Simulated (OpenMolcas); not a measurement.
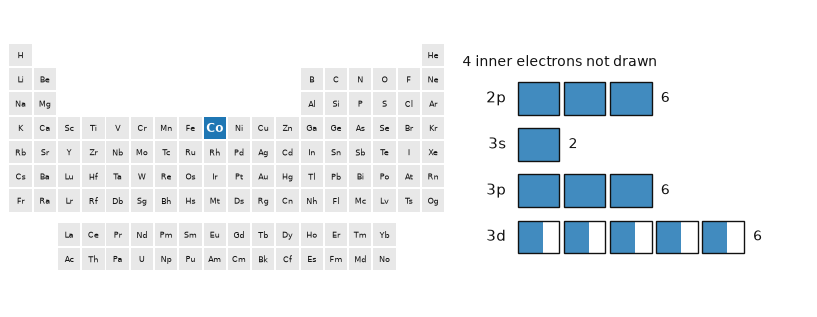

**Figure 1.** Left, the place of cobalt in the periodic table; right, the outer shells of the leading configuration of the lowest level: a box for each of the 2l + 1 orbitals, shaded by the share of the shell that is filled, with the electron count at the right.

# Co³⁺ complex: multiconfigurational calculation (part 1 of 2)

Co³⁺ with 6 ligands (CN; octahedron, 1.96 Å), neutralised by 6 outer point charges of +0.5 e, whose field is part of the energies. Computed at this level: state-averaged CASSCF, active space 6 electrons in the shell 3d, basis ANO-RCC-VDZP on the metal and ANO-RCC-VDZP on the ligands, DKH2 scalar Hamiltonian, spin-orbit coupling by RASSI with atomic mean-field integrals (OpenMolcas).

## Input
```
&GATEWAY
Coord
13

Co 0.0 0.0 0.0
C 1.960000 0.000000 0.000000
N 3.120000 0.000000 0.000000
C 0.000000 1.960000 0.000000
N 0.000000 3.120000 0.000000
C -1.960000 0.000000 0.000000
N -3.120000 0.000000 0.000000
C 0.000000 -1.960000 0.000000
N 0.000000 -3.120000 0.000000
C 0.000000 0.000000 1.960000
N 0.000000 0.000000 3.120000
C 0.000000 0.000000 -1.960000
N 0.000000 0.000000 -3.120000
Basis=Co.ANO-RCC-VDZP,C.ANO-RCC-VDZP,N.ANO-RCC-VDZP
Group=XYZ
NoMove
AngMom=0.0 0.0 0.0
AMFI
RICD
XField
3 Angstrom 0
5.920000 0.000000 0.000000 0.500000
0.000000 5.920000 0.000000 0.500000
0.000000 0.000000 5.920000 0.500000
&SEWARD
&RASSCF
FileOrb=start.orb
Symmetry=1
Spin=5
nActEl=6 0 0
Inactive=24 27
Ras2=5 0
CIRoot=5 5 1
SDav=5
CIMx=300
Iter=150 100
PrWF=0.3
OrbListing=Nothing
MaxOrb=0
LevShft=1.0
>>> COPY $Project.JobIph JOB001
&RASSCF
FileOrb=start.orb
Symmetry=1
Spin=3
nActEl=6 0 0
Inactive=24 27
Ras2=5 0
CIRoot=45 45 1
SDav=45
CIMx=300
Iter=150 100
PrWF=0.3
OrbListing=Nothing
MaxOrb=0
LevShft=1.0
>>> COPY $Project.JobIph JOB002
&RASSCF
FileOrb=start.orb
Symmetry=1
Spin=1
nActEl=6 0 0
Inactive=24 27
Ras2=5 0
CIRoot=50 50 1
SDav=50
CIMx=300
Iter=150 100
PrWF=0.3
OrbListing=Nothing
MaxOrb=0
LevShft=1.0
>>> COPY $Project.JobIph JOB003
&RASSI
NrOfJobIphs=3 5 45 50
1 2 3 4 5
1 2 3 4 5 6 7 8 9 10 11 12 13 14 15 16 17 18 19 20 21 22 23 24 25 26 27
28 29 30 31 32 33 34 35 36 37 38 39 40 41 42 43 44 45
1 2 3 4 5 6 7 8 9 10 11 12 13 14 15 16 17 18 19 20 21 22 23 24 25 26 27
28 29 30 31 32 33 34 35 36 37 38 39 40 41 42 43 44 45 46 47 48 49 50
IphNames
JOB001
JOB002
JOB003
EJob
SpinOrbit
DIPRint=1.0
SOCoupling=1000.0
Subsets=2
Property=9
'ANGMOM' 1 'ANGMOM' 2 'ANGMOM' 3 'MLTPL  1' 1 'MLTPL  1' 2 'MLTPL  1' 3
'AMFI' 1 'AMFI' 2 'AMFI' 3
SOProperty=3
'ANGMOM' 1 'ANGMOM' 2 'ANGMOM' 3
```

The file start.orb holds starting orbitals from an earlier step. A driver script formed the levels outside the program, from RASSI's spin-orbit matrix and the active-space energies, averaged over the components of each term or state.

Hardware: 1 thread of Arm Neoverse V1, 24 GiB of memory available, shared host.

Launched with:
```bash
OMP_NUM_THREADS=1 MOLCAS_MEM=2457 MOLCAS_PROJECT=a pymolcas a.inp > a.log  # once for each step of the input, in one work folder
```

## Output (extracts)
```
--- SEWARD ---
Basis set label: CO.ANO-RCC...5S4P2D1F.

      Electronic valence basis set:
      ------------------
      Associated Effective Charge  27.000000 au
      Associated Actual Charge     27.000000 au
      Nuclear Model: Point charge

      Shell  nPrim  nBasis  Cartesian Spherical Contaminant
         s      21       5        X
         p      15       4        X
         d      10       2                 X
         f       6       1                 X
                  Relativistic Douglas-Kroll-Hess integrals:
                    - DKH order of Hamiltonian: 2
                    - DKH order of Properties : 0
                  Atomic mean-field integrals
--- RASSCF ---
Wave function specifications:
      -----------------------------

      Number of closed shell electrons         102
      Number of electrons in active shells       6
      Max number of holes in RAS1 space          0
      Max nr of electrons in RAS3 space          0
      Number of inactive orbitals               51
      Number of active orbitals                  5
      Number of secondary orbitals             146
      Spin quantum number                      2.0
      State symmetry                             1
Orbital specifications:
      -----------------------

      Symmetry species                           1   2
                                                ag  au
      Frozen orbitals                            0   0
      Inactive orbitals                         24  27
      Active orbitals                            5   0
      RAS1 orbitals                              0   0
      RAS2 orbitals                              5   0
      RAS3 orbitals                              0   0
      Secondary orbitals                        70  76
      Deleted orbitals                           0   0
      Number of basis functions                 99 103
      Number of CSFs                             5
      Number of root(s) required                 5
      Iter CI   SX   CI       RASSCF       Energy    max ROT     max BLB   max BLB  Level Ln srch  Step   QN
          iter iter root      energy       change     param      element    value   shift minimum  type update
 Nr of preliminary CI iterations:   1
      Total energies have been shifted. Add                -1000.00 au
        1   1   11    0  -946.33343400    0.00E+00   9.05E-02   29  35 1  3.56E-01*  1.43   0.00    SX    NO
        2   1   12    0  -946.64407112   -3.11E-01* -7.29E-02    5  39 2  1.23E-01*  1.08   0.00    SX    NO
        3   1   11    0  -946.70808858   -6.40E-02*  4.65E-02   13  37 1  4.92E-02*  1.03   0.00    SX    NO
        4   1   11    0  -946.72591400   -1.78E-02*  2.66E-02   13  36 1  3.31E-02*  0.99   0.00    SX    NO
        5   1   11    0  -946.73213555   -6.22E-03*  3.44E-02   13  36 1  2.17E-02*  0.98   2.50    LS   YES
        6   1   11    0  -946.73589915   -3.76E-03* -1.44E-02    5  39 2 -1.27E-02*  0.97   1.29    QN   YES
        7   1   10    0  -946.73659991   -7.01E-04*  5.25E-03   13  61 1  4.48E-03*  0.96   1.39    QN   YES
        8   1    9    0  -946.73675534   -1.55E-04* -6.79E-04   13  37 1 -2.34E-03*  0.96   1.11    QN   YES
        9   1    8    0  -946.73676915   -1.38E-05*  3.52E-04    6  40 2  9.53E-04*  0.96   1.16    QN   YES
       10   1    8    0  -946.73677124   -2.09E-06*  1.03E-04   13  37 1 -2.03E-04*  0.96   1.25    QN   YES
       11   1    7    0  -946.73677153   -2.86E-07* -3.30E-05   21  30 2 -6.85E-05   0.96   1.26    QN   YES
       12   1    7    0  -946.73677158   -4.61E-08*  1.69E-05    6  40 2 -3.66E-05   0.96   1.30    QN   YES
       13   1    6    0  -946.73677159   -1.14E-08* -9.36E-06   13  37 1  1.70E-05   0.96   1.24    QN   YES
       14   1    5    0  -946.73677159   -2.54E-09   4.01E-06   13  61 1  7.98E-06   0.96   1.15    QN   YES
      Convergence after 14 iterations
       15   1    5    0  -946.73677159   -3.52E-10   4.01E-06   16  36 1 -2.70E-06   0.96   1.15    QN   YES
      Natural orbitals and occupation numbers for root  1
      sym 1:   1.000000   2.000000   1.000000   1.000000   1.000000
      Natural orbitals and occupation numbers for root  2
      sym 1:   2.000000   1.000000   1.000000   1.000000   1.000000
      Natural orbitals and occupation numbers for root  3
      sym 1:   1.000000   1.000000   1.000000   2.000000   1.000000
::    RASSCF root number  1 Total energy:  -1946.77888220
::    RASSCF root number  2 Total energy:  -1946.77888220
::    RASSCF root number  3 Total energy:  -1946.77888220
::    RASSCF root number  4 Total energy:  -1946.67360567
::    RASSCF root number  5 Total energy:  -1946.67360567
--- RASSCF ---
Wave function specifications:
      -----------------------------

      Number of closed shell electrons         102
      Number of electrons in active shells       6
      Max number of holes in RAS1 space          0
      Max nr of electrons in RAS3 space          0
      Number of inactive orbitals               51
      Number of active orbitals                  5
      Number of secondary orbitals             146
      Spin quantum number                      1.0
      State symmetry                             1
Orbital specifications:
      -----------------------

      Symmetry species                           1   2
                                                ag  au
      Frozen orbitals                            0   0
      Inactive orbitals                         24  27
      Active orbitals                            5   0
      RAS1 orbitals                              0   0
      RAS2 orbitals                              5   0
      RAS3 orbitals                              0   0
      Secondary orbitals                        70  76
      Deleted orbitals                           0   0
      Number of basis functions                 99 103
      Number of CSFs                            45
      Number of root(s) required                45
      Iter CI   SX   CI       RASSCF       Energy    max ROT     max BLB   max BLB  Level Ln srch  Step   QN
          iter iter root      energy       change     param      element    value   shift minimum  type update
 Nr of preliminary CI iterations:   1
      Total energies have been shifted. Add                -1000.00 au
        1   1   10    0  -946.58498034    0.00E+00   1.25E-02   26  32 1 -2.10E-02*  0.94   0.00    SX    NO
        2   1   10    0  -946.58712911   -2.15E-03* -1.04E-02   14  27 1  1.06E-02*  0.94   0.00    SX    NO
        3   1   10    0  -946.58801465   -8.86E-04*  6.09E-03   26  32 1 -7.03E-03*  0.94   0.00    SX    NO
        4   1   10    0  -946.58841458   -4.00E-04* -4.68E-03   14  27 1  4.76E-03*  0.94   0.00    SX    NO
        5   1    9    0  -946.58860118   -1.87E-04* -6.82E-03   14  27 1  3.04E-03*  0.93   2.50    LS   YES
        6   1   10    0  -946.58874435   -1.43E-04*  3.18E-03   12  40 2  2.99E-03*  0.93   1.44    QN   YES
        7   1    9    0  -946.58877110   -2.67E-05* -2.77E-04   12  40 2 -1.35E-03*  0.93   0.85    QN   YES
        8   1    8    0  -946.58877373   -2.63E-06* -1.92E-04   13  36 1  2.34E-04*  0.93   1.04    QN   YES
        9   1    7    0  -946.58877406   -3.31E-07* -1.63E-04   13  36 1  1.26E-04*  0.93   1.85    LS   YES
       10   1    7    0  -946.58877416   -9.81E-08*  1.04E-04   26  32 1 -8.28E-05   0.93   1.08    QN   YES
       11   1    6    0  -946.58877420   -4.41E-08*  2.63E-05   13  30 1  2.56E-05   0.93   1.24    QN   YES
       12   1    5    0  -946.58877421   -7.23E-09   1.08E-05   13  37 1  1.27E-05   0.93   1.22    QN   YES
      Convergence after 12 iterations
       13   1    5    0  -946.58877421   -1.76E-09   1.08E-05   13  36 1 -5.19E-06   0.93   1.22    QN   YES
      Natural orbitals and occupation numbers for root  1
      sym 1:   1.935979   1.969191   0.985682   1.056628   0.052520
      Natural orbitals and occupation numbers for root  2
      sym 1:   0.051155   1.969181   1.055355   1.937252   0.987057
      Natural orbitals and occupation numbers for root  3
      sym 1:   1.968926   1.030697   0.024731   1.961958   1.013689
::    RASSCF root number  1 Total energy:  -1946.77809679
::    RASSCF root number  2 Total energy:  -1946.77809679
::    RASSCF root number  3 Total energy:  -1946.77809679
::    RASSCF root number  4 Total energy:  -1946.75011087
::    RASSCF root number  5 Total energy:  -1946.75011087
::    RASSCF root number  6 Total energy:  -1946.75011087
::    RASSCF root number  7 Total energy:  -1946.68561080
::    RASSCF root number  8 Total energy:  -1946.68561080
::    RASSCF root number  9 Total energy:  -1946.68561080
::    RASSCF root number 10 Total energy:  -1946.67760392
::    RASSCF root number 11 Total energy:  -1946.67760392
::    RASSCF root number 12 Total energy:  -1946.67760392
::    RASSCF root number 13 Total energy:  -1946.65592888
::    RASSCF root number 14 Total energy:  -1946.65592888
::    RASSCF root number 15 Total energy:  -1946.65592888
::    RASSCF root number 16 Total energy:  -1946.65323346
::    RASSCF root number 17 Total energy:  -1946.65323346
::    RASSCF root number 18 Total energy:  -1946.64372553
::    RASSCF root number 19 Total energy:  -1946.64372553
::    RASSCF root number 20 Total energy:  -1946.64372553
::    RASSCF root number 21 Total energy:  -1946.59250685
::    RASSCF root number 22 Total energy:  -1946.57763263
::    RASSCF root number 23 Total energy:  -1946.57763263
::    RASSCF root number 24 Total energy:  -1946.57763263
::    RASSCF root number 25 Total energy:  -1946.57336440
::    RASSCF root number 26 Total energy:  -1946.57336439
::    RASSCF root number 27 Total energy:  -1946.54808145
::    RASSCF root number 28 Total energy:  -1946.54808145
::    RASSCF root number 29 Total energy:  -1946.54808145
::    RASSCF root number 30 Total energy:  -1946.54751245
--- RASSCF ---
Wave function specifications:
      -----------------------------

      Number of closed shell electrons         102
      Number of electrons in active shells       6
      Max number of holes in RAS1 space          0
      Max nr of electrons in RAS3 space          0
      Number of inactive orbitals               51
      Number of active orbitals                  5
      Number of secondary orbitals             146
      Spin quantum number                      0.0
      State symmetry                             1
Orbital specifications:
      -----------------------

      Symmetry species                           1   2
                                                ag  au
      Frozen orbitals                            0   0
      Inactive orbitals                         24  27
      Active orbitals                            5   0
      RAS1 orbitals                              0   0
      RAS2 orbitals                              5   0
      RAS3 orbitals                              0   0
      Secondary orbitals                        70  76
      Deleted orbitals                           0   0
      Number of basis functions                 99 103
      Number of CSFs                            50
      Number of root(s) required                50
      Iter CI   SX   CI       RASSCF       Energy    max ROT     max BLB   max BLB  Level Ln srch  Step   QN
          iter iter root      energy       change     param      element    value   shift minimum  type update
 Nr of preliminary CI iterations:   1
      Total energies have been shifted. Add                -1000.00 au
        1   1    9    0  -946.51670962    0.00E+00  -3.87E-03   26  32 1 -1.10E-02*  0.92   0.00    SX    NO
        2   1   10    0  -946.51726058   -5.51E-04* -3.17E-03   26  32 1 -4.06E-03*  0.92   0.00    SX    NO
        3   1   10    0  -946.51749822   -2.38E-04* -1.79E-03   26  32 1 -3.96E-03*  0.92   0.00    SX    NO
        4   1    9    0  -946.51760844   -1.10E-04* -1.43E-03   26  32 1 -1.86E-03*  0.92   0.00    SX    NO
        5   1    9    0  -946.51766078   -5.23E-05* -2.11E-03   26  32 1 -1.67E-03*  0.91   2.50    LS   YES
        6   1    9    0  -946.51770104   -4.03E-05* -1.07E-03   10  40 2  1.78E-03*  0.91   1.41    QN   YES
        7   1    8    0  -946.51770881   -7.77E-06*  1.81E-04   10  40 2 -8.97E-04*  0.91   0.80    QN   YES
        8   1    7    0  -946.51770979   -9.84E-07* -3.79E-05   13  36 1  1.23E-04*  0.91   1.01    QN   YES
        9   1    7    0  -946.51770985   -5.81E-08* -2.55E-05   13  36 1  7.13E-05   0.91   1.67    LS   YES
       10   1    6    0  -946.51770987   -1.71E-08* -2.45E-05   13  36 1  3.62E-05   0.91   1.28    QN   YES
       11   1    5    0  -946.51770988   -1.06E-08*  6.70E-06   13  30 1  1.26E-05   0.91   1.20    QN   YES
       12   1    5    0  -946.51770988   -2.23E-09  -3.61E-06   13  30 1  6.44E-06   0.91   1.12    QN   YES
      Convergence after 12 iterations
       13   1    5    0  -946.51770988   -4.00E-10  -3.61E-06   13  36 1 -2.73E-06   0.91   1.12    QN   YES
      Natural orbitals and occupation numbers for root  1
      sym 1:   1.983718   1.983718   1.983718   0.024422   0.024422
      Natural orbitals and occupation numbers for root  2
      sym 1:   1.623810   1.988611   1.370939   0.634095   0.382545
      Natural orbitals and occupation numbers for root  3
      sym 1:   1.677360   1.989135   1.316645   0.688009   0.328851
::    RASSCF root number  1 Total energy:  -1946.81506730
::    RASSCF root number  2 Total energy:  -1946.73722298
::    RASSCF root number  3 Total energy:  -1946.73722298
::    RASSCF root number  4 Total energy:  -1946.73722298
::    RASSCF root number  5 Total energy:  -1946.68525987
::    RASSCF root number  6 Total energy:  -1946.68525987
::    RASSCF root number  7 Total energy:  -1946.68525987
::    RASSCF root number  8 Total energy:  -1946.63258490
::    RASSCF root number  9 Total energy:  -1946.63258490
::    RASSCF root number 10 Total energy:  -1946.63258490
::    RASSCF root number 11 Total energy:  -1946.63231975
::    RASSCF root number 12 Total energy:  -1946.63231975
::    RASSCF root number 13 Total energy:  -1946.62394167
::    RASSCF root number 14 Total energy:  -1946.59798791
::    RASSCF root number 15 Total energy:  -1946.59798791
::    RASSCF root number 16 Total energy:  -1946.59798791
::    RASSCF root number 17 Total energy:  -1946.59328048
::    RASSCF root number 18 Total energy:  -1946.58956920
::    RASSCF root number 19 Total energy:  -1946.58956920
::    RASSCF root number 20 Total energy:  -1946.58956920
::    RASSCF root number 21 Total energy:  -1946.54575586
::    RASSCF root number 22 Total energy:  -1946.54575586
::    RASSCF root number 23 Total energy:  -1946.53479843
::    RASSCF root number 24 Total energy:  -1946.53479843
::    RASSCF root number 25 Total energy:  -1946.53479843
::    RASSCF root number 26 Total energy:  -1946.51138615
::    RASSCF root number 27 Total energy:  -1946.51138615
::    RASSCF root number 28 Total energy:  -1946.49978397
::    RASSCF root number 29 Total energy:  -1946.49717986
::    RASSCF root number 30 Total energy:  -1946.48740726
```

(Continued in part 2.) Outcome of the run: converged.

Run time: the OpenMolcas run behind this (13 atoms in its input) took 86 s on one thread of Arm Neoverse V1. The machine was shared with other jobs, which can slow a run.
